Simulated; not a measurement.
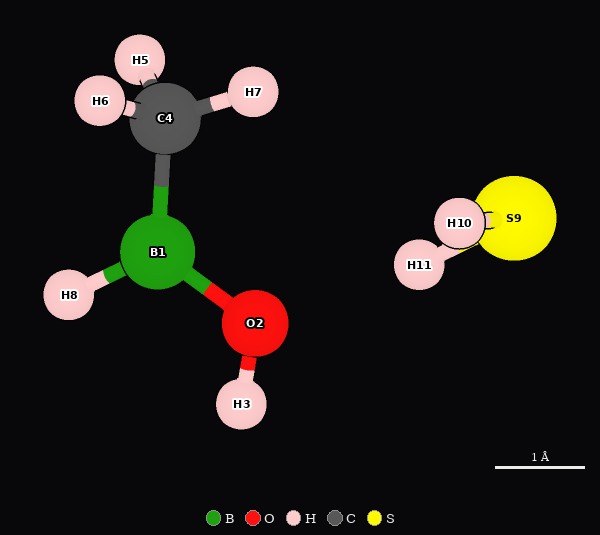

The starting structure (ball-and-stick view, seen at a tilt; atoms are numbered from 1 in the order of the input). Bond lengths as drawn: B–C 1.57 Å, B–H 1.20 Å, B–O 1.37 Å, C–H 1.10 Å, H–O 0.97 Å and H–S 1.35 Å.

CH₇BOS: nudged elastic band

CH₇BOS, computed with RKS B3LYP-D4/6-31G*.

It belongs to a series of runs on one base structure; here: band between the two ends. Figures and captions count atoms from 1; the log counts them from 0 in places.

What the program printed
```
Engine: dft, aarch64-unknown-linux-gnu
Functional definition: B3LYP
  parameter a0 = 0.2
  parameter ax = 0.72
  parameter ac = 0.81
  exchange = (1 - a0 - ax)*slater_x + ax*b88_x + a0*exact_x
  correlation = (1 - ac)*vwn_rpa_c + ac*lyp_c
877 factors; integrals over basis functions are off by at most 4.8e-4 eV
mean field evaluation 1: about -14704.7002 eV, gradient 5.7e1 eV
mean field evaluation 2: about -14698.9963 eV, gradient 7.9e1 eV
mean field evaluation 4: about -14711.2449 eV, gradient 2.2e0 eV
mean field evaluation 8: about -14711.2632 eV, gradient 1.1e-1 eV
mean field evaluation 16: about -14711.2632 eV, gradient 1.8e-5 eV
mean field -14711.26322856 eV, -540.6289519973 hartree, gradient 1.8e-5 eV, S^2 0.000000; 0 other end points of the search recorded, 0 dependent functions left out
the calculation of the forces begins
reference -14711.26347555 eV, -540.6289610740 hartree; 21, 21 occupied and 57, 57 virtual orbitals, 877 factors
878 factors; integrals over basis functions are off by at most 8.8e-4 eV
mean field evaluation 32: about -14710.6363 eV, gradient 9.0e-6 eV
mean field -14710.63626933 eV, -540.6059116707 hartree, gradient 9.0e-6 eV, S^2 0.000000; 0 other end points of the search recorded, 0 dependent functions left out
[... from here on the field's lines of each further geometry are left out, up to the last ...]
NEB iter   1: max|band force component| = 1.585e2 eV/Å  barrier→ = 34.3054 eV  barrier← = 33.7662 eV  Δτ_max = 0.1953 Å  (177 SCF iters)
NEB iter   2: max|band force component| = 6.817e1 eV/Å  barrier→ = 15.1793 eV  barrier← = 14.6401 eV  Δτ_max = 0.1963 Å  (141 SCF iters)
NEB iter   3: max|band force component| = 3.390e1 eV/Å  barrier→ = 7.2407 eV  barrier← = 6.7015 eV  Δτ_max = 0.1964 Å  (141 SCF iters)
NEB iter   4: max|band force component| = 1.495e1 eV/Å  barrier→ = 2.9449 eV  barrier← = 2.4057 eV  Δτ_max = 0.1982 Å  (142 SCF iters)
NEB iter   5: max|band force component| = 6.103e0 eV/Å  barrier→ = 1.9432 eV  barrier← = 1.4041 eV  Δτ_max = 0.2000 Å  (134 SCF iters)
NEB iter   6: max|band force component| = 3.487e0 eV/Å  barrier→ = 2.2763 eV  barrier← = 1.7371 eV  Δτ_max = 0.1909 Å  (138 SCF iters)
NEB iter   7: max|band force component| = 3.218e0 eV/Å  barrier→ = 2.3931 eV  barrier← = 1.8540 eV  Δτ_max = 0.1909 Å  (138 SCF iters)
NEB iter   8: max|band force component| = 2.917e0 eV/Å  barrier→ = 2.2975 eV  barrier← = 1.7583 eV  Δτ_max = 0.2000 Å  (139 SCF iters)
NEB iter   9: max|band force component| = 3.089e0 eV/Å  barrier→ = 2.0256 eV  barrier← = 1.4864 eV  Δτ_max = 0.1014 Å  (142 SCF iters)
NEB iter  10: max|band force component| = 2.976e0 eV/Å  barrier→ = 1.8097 eV  barrier← = 1.2706 eV  Δτ_max = 0.1023 Å  (138 SCF iters)
NEB iter  11: max|band force component| = 2.915e0 eV/Å  barrier→ = 1.3795 eV  barrier← = 0.8403 eV  Δτ_max = 0.1010 Å  (135 SCF iters)
NEB iter  12: max|band force component| = 2.586e0 eV/Å  barrier→ = 1.2602 eV  barrier← = 0.7210 eV  Δτ_max = 0.1022 Å  (140 SCF iters)
NEB iter  13: max|band force component| = 1.884e0 eV/Å  barrier→ = 1.1583 eV  barrier← = 0.6191 eV  Δτ_max = 0.0996 Å  (136 SCF iters)
NEB iter  14: max|band force component| = 7.756e-1 eV/Å  barrier→ = 1.0662 eV  barrier← = 0.5270 eV  Δτ_max = 0.1980 Å  (132 SCF iters)
NEB iter  15: max|band force component| = 5.088e-1 eV/Å  barrier→ = 0.9016 eV  barrier← = 0.3624 eV  Δτ_max = 0.2000 Å  (137 SCF iters)
NEB iter  16: max|band force component| = 5.445e-1 eV/Å  barrier→ = 0.8010 eV  barrier← = 0.2618 eV  Δτ_max = 0.1003 Å  (135 SCF iters)
NEB iter  17: max|band force component| = 3.628e-1 eV/Å  barrier→ = 0.7442 eV  barrier← = 0.2050 eV  CI = image 5  Δτ_max = 0.0995 Å  (134 SCF iters)
NEB iter  18: max|band force component| = 2.047e-1 eV/Å  barrier→ = 0.7099 eV  barrier← = 0.1707 eV  CI = image 5  Δτ_max = 0.1981 Å  (140 SCF iters)
NEB iter  19: max|band force component| = 1.254e0 eV/Å  barrier→ = 0.7206 eV  barrier← = 0.1814 eV  CI = image 5  Δτ_max = 0.0997 Å  (136 SCF iters)
NEB iter  20: max|band force component| = 1.445e0 eV/Å  barrier→ = 0.7442 eV  barrier← = 0.2050 eV  CI = image 5  Δτ_max = 0.1984 Å  (137 SCF iters)
NEB iter  21: max|band force component| = 1.539e0 eV/Å  barrier→ = 0.7543 eV  barrier← = 0.2151 eV  CI = image 5  Δτ_max = 0.1984 Å  (133 SCF iters)
NEB iter  22: max|band force component| = 8.077e-1 eV/Å  barrier→ = 0.6752 eV  barrier← = 0.1360 eV  CI = image 5  Δτ_max = 0.1989 Å  (133 SCF iters)
NEB iter  23: max|band force component| = 4.966e-1 eV/Å  barrier→ = 0.6503 eV  barrier← = 0.1111 eV  CI = image 5  Δτ_max = 0.0763 Å  (137 SCF iters)
NEB iter  24: max|band force component| = 1.485e-1 eV/Å  barrier→ = 0.6431 eV  barrier← = 0.1039 eV  CI = image 5  Δτ_max = 0.1287 Å  (127 SCF iters)
NEB iter  25: max|band force component| = 1.269e-1 eV/Å  barrier→ = 0.6402 eV  barrier← = 0.1010 eV  CI = image 5  Δτ_max = 0.0528 Å  (136 SCF iters)
NEB iter  26: max|band force component| = 8.949e-2 eV/Å  barrier→ = 0.6387 eV  barrier← = 0.0995 eV  CI = image 5  Δτ_max = 0.0276 Å  (136 SCF iters)
NEB iter  27: max|band force component| = 7.351e-2 eV/Å  barrier→ = 0.6376 eV  barrier← = 0.0984 eV  CI = image 5  Δτ_max = 0.0355 Å  (132 SCF iters)
NEB iter  28: max|band force component| = 3.428e-2 eV/Å  barrier→ = 0.6364 eV  barrier← = 0.0972 eV  CI = image 5  Δτ_max = 0.0369 Å  (126 SCF iters)
NEB iter  29: max|band force component| = 1.847e-1 eV/Å  barrier→ = 0.6358 eV  barrier← = 0.0966 eV  CI = image 5  Δτ_max = 0.0185 Å  (128 SCF iters)
NEB iter  30: max|band force component| = 3.033e-2 eV/Å  barrier→ = 0.6357 eV  barrier← = 0.0965 eV  CI = image 5  Δτ_max = 0.0372 Å  (122 SCF iters)
NEB iter  31: max|band force component| = 1.644e-1 eV/Å  barrier→ = 0.6357 eV  barrier← = 0.0965 eV  CI = image 5  Δτ_max = 0.0186 Å  (121 SCF iters)
NEB iter  32: max|band force component| = 5.046e-2 eV/Å  barrier→ = 0.6357 eV  barrier← = 0.0965 eV  CI = image 5  Δτ_max = 0.0195 Å  (116 SCF iters)
the calculation of the forces begins
reference -14711.04783719 eV, -540.6210365105 hartree; 21, 21 occupied and 57, 57 virtual orbitals, 877 factors
878 factors; integrals over basis functions are off by at most 9.5e-4 eV
mean field evaluation 1280: about -14704.0467 eV, gradient 5.6e1 eV
mean field -14710.54324657 eV, -540.6024931471 hartree, gradient 2.4e-5 eV, S^2 0.000000; 1 other end points of the search recorded, 0 dependent functions left out
the calculation of the forces begins
reference -14710.54347022 eV, -540.6025013660 hartree; 21, 21 occupied and 57, 57 virtual orbitals, 878 factors
NEB iter  33: max|band force component| = 2.868e-2 eV/Å  barrier→ = 0.6357 eV  barrier← = 0.0965 eV  CI = image 5  Δτ_max = 0.0000 Å  (244 SCF iters)
```

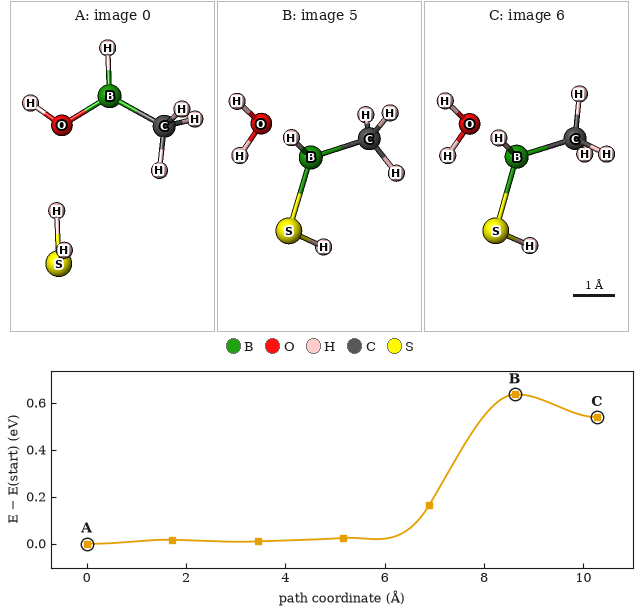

Images of the last band (counted from 0; ball-and-stick, seen at a tilt) above the energy along the path; the line is a cubic interpolation that uses the forces. The highest image is number 5, 0.636 eV above the start and 0.096 eV above the end (the climbing image); the end lies 0.539 eV above the start. The path is 10.27 Å long. The band converged in 33 iterations.

```
Total energy: -14710.85818512 eV, -540.6140669252 hartree
Atom 0 at    -0.004935     0.459921     0.038937 Å, force    -0.002301    -0.005364     0.002348 eV/Å
Atom 1 at     0.091234    -0.158211     1.846300 Å, force     0.002395    -0.021969    -0.012963 eV/Å
Atom 2 at    -0.656726    -0.771270     1.949620 Å, force     0.002142     0.000796    -0.000879 eV/Å
Atom 3 at     1.417564     0.068030    -0.559608 Å, force     0.003126     0.002287    -0.002645 eV/Å
Atom 4 at     1.322781    -0.674805    -1.360895 Å, force    -0.000357    -0.000720     0.000915 eV/Å
Atom 5 at     1.955083     0.927228    -0.978011 Å, force     0.000595    -0.000366    -0.000284 eV/Å
Atom 6 at     2.065532    -0.373642     0.207447 Å, force    -0.000488     0.000713     0.001563 eV/Å
Atom 7 at    -0.987549    -0.163969    -0.257255 Å, force    -0.000697    -0.000245     0.000747 eV/Å
Atom 8 at    -0.452342     2.264428     0.319267 Å, force     0.002084     0.002953     0.002969 eV/Å
Atom 9 at     0.793201     2.790484     0.347043 Å, force    -0.001800    -0.000786    -0.000048 eV/Å
Atom 10 at    -0.176942     0.660009     2.307053 Å, force    -0.004700     0.022703     0.008278 eV/Å
Dipole moment:    -0.008090    -0.342249     0.554559 e Å
this run last wrote the band of iteration 33 to [file]
```

The last band as extended XYZ (Å, eV, eV/Å)
```
11
Properties=species:S:1:pos:R:3:forces:R:3 image=0 energy=-14711.49363
B    -0.0640   -0.6449   -0.1098   -0.0087   0.0047   0.0025
O    -0.5712   -0.0174    0.9942    0.0048  -0.0079  -0.0081
H    -1.4109   -0.3987    1.2892    0.0015   0.0021   0.0001
C     1.2892   -0.1459   -0.7180    0.0046   0.0032  -0.0090
H     2.0040   -0.9770   -0.7963   -0.0039   0.0074   0.0023
H     1.1317    0.2019   -1.7497    0.0022  -0.0063   0.0118
H     1.7562    0.6638   -0.1470   -0.0032  -0.0072  -0.0058
H    -0.6861   -1.5613   -0.5824    0.0044   0.0041   0.0044
S     1.0017    2.7565    2.3821   -0.0039  -0.0023  -0.0064
H     0.5550    3.5039    1.3505    0.0015  -0.0060   0.0070
H     0.3613    1.6473    1.9471    0.0006   0.0082   0.0013
11
Properties=species:S:1:pos:R:3:forces:R:3 image=1 energy=-14711.47771
B    -0.0622   -0.6704   -0.1167    0.0012  -0.0007  -0.0028
O    -0.5088    0.0359    0.9651   -0.0015   0.0019   0.0030
H    -1.3833   -0.2552    1.2616   -0.0001  -0.0006  -0.0010
C     1.3302   -0.3219   -0.7412    0.0002  -0.0038   0.0038
H     1.9628   -1.2190   -0.7908    0.0007   0.0019   0.0002
H     1.2026    0.0047   -1.7832   -0.0001   0.0009  -0.0005
H     1.8768    0.4582   -0.2010    0.0004   0.0005   0.0008
H    -0.7648   -1.5424   -0.5593    0.0002   0.0002  -0.0006
S     1.0386    3.0937    1.6245   -0.0037   0.0042  -0.0023
H     0.3033    3.5228    2.6719    0.0071  -0.0040   0.0012
H     0.3717    1.9218    1.5291   -0.0042  -0.0005  -0.0018
11
Properties=species:S:1:pos:R:3:forces:R:3 image=2 energy=-14711.48458
B    -0.0245   -0.6863   -0.0496    0.0051   0.0003  -0.0148
O    -0.5209   -0.0978    1.0800   -0.0087   0.0028   0.0096
H    -1.3802   -0.4600    1.3407   -0.0015   0.0030   0.0030
C     1.3495   -0.2018   -0.6216    0.0023  -0.0025   0.0022
H     2.0297   -1.0512   -0.7714    0.0021   0.0005   0.0015
H     1.2033    0.2387   -1.6184   -0.0023  -0.0033  -0.0051
H     1.8481    0.5433    0.0069   -0.0020   0.0019  -0.0047
H    -0.6705   -1.5568   -0.5730    0.0027  -0.0050   0.0018
S     0.2063    3.2807    1.5246    0.0020  -0.0012   0.0012
H     1.4172    3.0566    2.0764   -0.0010   0.0008   0.0062
H    -0.0912    1.9628    1.4655    0.0014   0.0025  -0.0010
11
Properties=species:S:1:pos:R:3:forces:R:3 image=3 energy=-14711.46980
B    -0.0107   -0.5771    0.0165    0.0020  -0.0093   0.0086
O    -0.3394   -0.3981    1.3316   -0.0012   0.0034  -0.0134
H    -1.2393   -0.6974    1.5272   -0.0040  -0.0007  -0.0010
C     1.4038   -0.1230   -0.4805    0.0000  -0.0002  -0.0007
H     1.8814   -0.9065   -1.0831    0.0031  -0.0026   0.0018
H     1.2975    0.7429   -1.1504   -0.0057   0.0013  -0.0044
H     2.0821    0.1558    0.3334   -0.0030   0.0071   0.0004
H    -0.8252   -1.0671   -0.7215    0.0003  -0.0056   0.0006
S    -0.0143    3.1140    1.4324    0.0044  -0.0009   0.0059
H     1.2337    2.9880    0.9355    0.0027   0.0027   0.0024
H    -0.1027    1.7966    1.7188    0.0014   0.0048  -0.0002
11
Properties=species:S:1:pos:R:3:forces:R:3 image=4 energy=-14711.33068
B     0.0661   -0.2663    0.1738    0.0419  -0.1996   0.0633
O     0.0271   -0.5485    1.5199   -0.0079  -0.1143  -0.1147
H    -0.8751   -0.7257    1.8233   -0.0286   0.0062  -0.0096
C     1.4832   -0.1048   -0.4868   -0.0084  -0.0511   0.0181
H     1.5543   -0.7724   -1.3560    0.0503  -0.0255  -0.0086
H     1.6823    0.9028   -0.8735   -0.1032   0.0020   0.0012
H     2.2800   -0.3643    0.2182    0.0705   0.0152  -0.0238
H    -0.9588   -0.2476   -0.4481   -0.0032  -0.0323  -0.0314
S    -0.4796    2.6823    0.9209   -0.0214   0.1137   0.1823
H     0.8169    2.7903    0.5645   -0.0035   0.0016   0.0552
H    -0.2294    1.6824    1.8037    0.0135   0.2841  -0.1319
11
Properties=species:S:1:pos:R:3:forces:R:3 image=5 energy=-14710.85796
B    -0.0049    0.4599    0.0389   -0.0023  -0.0054   0.0023
O     0.0912   -0.1582    1.8463    0.0024  -0.0220  -0.0130
H    -0.6567   -0.7713    1.9496    0.0021   0.0008  -0.0009
C     1.4176    0.0680   -0.5596    0.0031   0.0023  -0.0026
H     1.3228   -0.6748   -1.3609   -0.0004  -0.0007   0.0009
H     1.9551    0.9272   -0.9780    0.0006  -0.0004  -0.0003
H     2.0655   -0.3736    0.2074   -0.0005   0.0007   0.0016
H    -0.9875   -0.1640   -0.2573   -0.0007  -0.0002   0.0007
S    -0.4523    2.2644    0.3193    0.0021   0.0030   0.0030
H     0.7932    2.7905    0.3470   -0.0018  -0.0008   0.0000
H    -0.1769    0.6600    2.3071   -0.0047   0.0227   0.0083
11
Properties=species:S:1:pos:R:3:forces:R:3 image=6 energy=-14710.95444
B     0.0048    0.5436    0.0592    0.0016  -0.0068  -0.0025
O    -0.0179   -0.3123    1.6882   -0.0185  -0.0102   0.0070
H    -0.8178   -0.8664    1.6995    0.0091  -0.0057  -0.0063
C     1.3895    0.1014   -0.5680   -0.0020  -0.0039  -0.0068
H     1.4718   -0.9891   -0.6595    0.0004   0.0032  -0.0005
H     1.4814    0.5162   -1.5802    0.0047   0.0015  -0.0046
H     2.2568    0.4527    0.0065   -0.0047  -0.0003   0.0018
H    -1.0213    0.1105   -0.3941    0.0041  -0.0005   0.0070
S    -0.2335    2.3419    0.5870    0.0029   0.0113  -0.0030
H     1.0656    2.6828    0.7473   -0.0019   0.0011   0.0019
H    -0.2125    0.4468    2.2739    0.0043   0.0103   0.0060
```

This output came from the following input.

Input
```yaml
crystal:
  periodic: [false, false, false]
  atoms:
    - { symbol: B, position_ang: [-0.063963, -0.644872, -0.109836] }
    - { symbol: O, position_ang: [-0.571186, -0.017368, 0.994219] }
    - { symbol: H, position_ang: [-1.410924, -0.398728, 1.289152] }
    - { symbol: C, position_ang: [1.289152, -0.145911, -0.717991] }
    - { symbol: H, position_ang: [2.003993, -0.977016, -0.796294] }
    - { symbol: H, position_ang: [1.131746, 0.20192, -1.749732] }
    - { symbol: H, position_ang: [1.756152, 0.663753, -0.146951] }
    - { symbol: H, position_ang: [-0.686061, -1.561344, -0.582422] }
    - { symbol: S, position_ang: [1.001683, 2.756502, 2.382081] }
    - { symbol: H, position_ang: [0.554971, 3.503923, 1.350523] }
    - { symbol: H, position_ang: [0.361337, 1.647342, 1.947149] }
basis:
  gaussian: { orbitals: "6-31G*" }
hamiltonian:
  xc: b3lyp
  dispersion: d4
neb:
  order_check: false
  images: 5
  f_tol: 0.03
  max_iterations: 60
  final_atoms:
    - { symbol: B, position_ang: [0.00482193, 0.54363191, 0.05916671] }
    - { symbol: O, position_ang: [-0.01787071, -0.31225038, 1.68820022] }
    - { symbol: H, position_ang: [-0.81776952, -0.86640906, 1.69951903] }
    - { symbol: C, position_ang: [1.3895184, 0.10140021, -0.56795487] }
    - { symbol: H, position_ang: [1.47183298, -0.98910482, -0.6595148] }
    - { symbol: H, position_ang: [1.48136812, 0.51622852, -1.58016082] }
    - { symbol: H, position_ang: [2.25675783, 0.45272487, 0.00651413] }
    - { symbol: H, position_ang: [-1.02132374, 0.11050597, -0.39411855] }
    - { symbol: S, position_ang: [-0.23350184, 2.34191057, 0.58699537] }
    - { symbol: H, position_ang: [1.06559496, 2.68275818, 0.74734723] }
    - { symbol: H, position_ang: [-0.21252842, 0.44680503, 2.27390435] }
  initial_path:
    images:
      - { positions_ang: [[-0.063963, -0.644872, -0.109836], [-0.571186, -0.017368, 0.994219], [-1.410924, -0.398728, 1.289152], [1.289152, -0.145911, -0.717991], [2.003993, -0.977016, -0.796294], [1.131746, 0.20192, -1.749732], [1.756152, 0.663753, -0.146951], [-0.686061, -1.561344, -0.582422], [1.001683, 2.756502, 2.382081], [0.554971, 3.503923, 1.350523], [0.361337, 1.647342, 1.947149]] }
      - { positions_ang: [[-0.02705658, -0.44809409, -0.06867281], [-0.41351639, 0.0309479, 1.24887791], [-1.28128364, -0.31799189, 1.54316496], [1.35699699, -0.12306072, -0.70230307], [1.95979159, -1.02477989, -0.76496168], [1.22767851, 0.24141004, -1.73468354], [1.90135022, 0.62646352, -0.12513252], [-0.76758071, -1.09446244, -0.60719291], [0.6729394, 2.53235884, 1.74955938], [0.52281527, 3.09590645, 1.499674], [0.21476532, 1.50950328, 1.82156826]] }
      - { positions_ang: [[0.00984984, -0.25131618, -0.02750961], [-0.25584677, 0.0792638, 1.50353683], [-1.15164327, -0.23725578, 1.79717793], [1.42484199, -0.10021044, -0.68661514], [1.91559018, -1.07254379, -0.73362936], [1.32361102, 0.28090009, -1.71963507], [2.04654845, 0.58917403, -0.10331405], [-0.84910042, -0.62758089, -0.63196381], [0.3441958, 2.30821568, 1.11703775], [0.49065955, 2.6878899, 1.648825], [0.06819364, 1.37166457, 1.69598753]] }
      - { positions_ang: [[0.04675625, -0.05453827, 0.01365358], [-0.09817716, 0.12757969, 1.75819574], [-1.02200291, -0.15651967, 2.05119089], [1.49268698, -0.07736016, -0.67092721], [1.87138876, -1.12030768, -0.70229703], [1.41954353, 0.32039013, -1.70458661], [2.19174667, 0.55188455, -0.08149557], [-0.93062013, -0.16069933, -0.65673472], [0.0154522, 2.08407252, 0.48451613], [0.45850382, 2.27987336, 1.797976], [-0.07837803, 1.23382585, 1.57040679]] }
      - { positions_ang: [[0.03277815, 0.14485179, 0.02882463], [-0.07140834, -0.01903033, 1.7348639], [-0.95392511, -0.39314947, 1.93396694], [1.45829745, -0.01777337, -0.63660309], [1.7382035, -1.07657339, -0.68803629], [1.44015173, 0.3856696, -1.66311134], [2.21341706, 0.51883132, -0.05215901], [-0.96085467, -0.07029757, -0.569196], [-0.06753248, 2.17001854, 0.51867587], [0.66086754, 2.4141683, 1.44776641], [-0.12309483, 0.97148558, 1.80490598]] }
      - { positions_ang: [[0.01880004, 0.34424185, 0.04399567], [-0.04463953, -0.16564035, 1.71153206], [-0.88584731, -0.62977926, 1.81674298], [1.42390793, 0.04181342, -0.60227898], [1.60501824, -1.03283911, -0.67377554], [1.46075992, 0.45094906, -1.62163608], [2.23508745, 0.48577809, -0.02282244], [-0.9910892, 0.0201042, -0.48165727], [-0.15051716, 2.25596455, 0.55283562], [0.86323125, 2.54846324, 1.09755682], [-0.16781162, 0.70914531, 2.03940517]] }
      - { positions_ang: [[0.00482193, 0.54363191, 0.05916671], [-0.01787071, -0.31225038, 1.68820022], [-0.81776952, -0.86640906, 1.69951903], [1.3895184, 0.10140021, -0.56795487], [1.47183298, -0.98910482, -0.6595148], [1.48136812, 0.51622852, -1.58016082], [2.25675783, 0.45272487, 0.00651413], [-1.02132374, 0.11050597, -0.39411855], [-0.23350184, 2.34191057, 0.58699537], [1.06559496, 2.68275818, 0.74734723], [-0.21252842, 0.44680503, 2.27390435]] }
```

Command:
```bash
dft run input.yaml --threads 1 --pin off --max-ram 2048MiB --backend cpu --events-out ev --progress --plain --runs-dir out
```

Summary

- outcome: converged
- highest image above the start: 0.636 eV
- highest image above the end: 0.097 eV
- hardware: 1 thread of Arm Neoverse V2, 24 GiB of memory available, shared host
- wall time: 8.3 min
- peak memory: 0.16 GiB

Remarks

Whether the highest image is a saddle point, and of what order, was not checked.
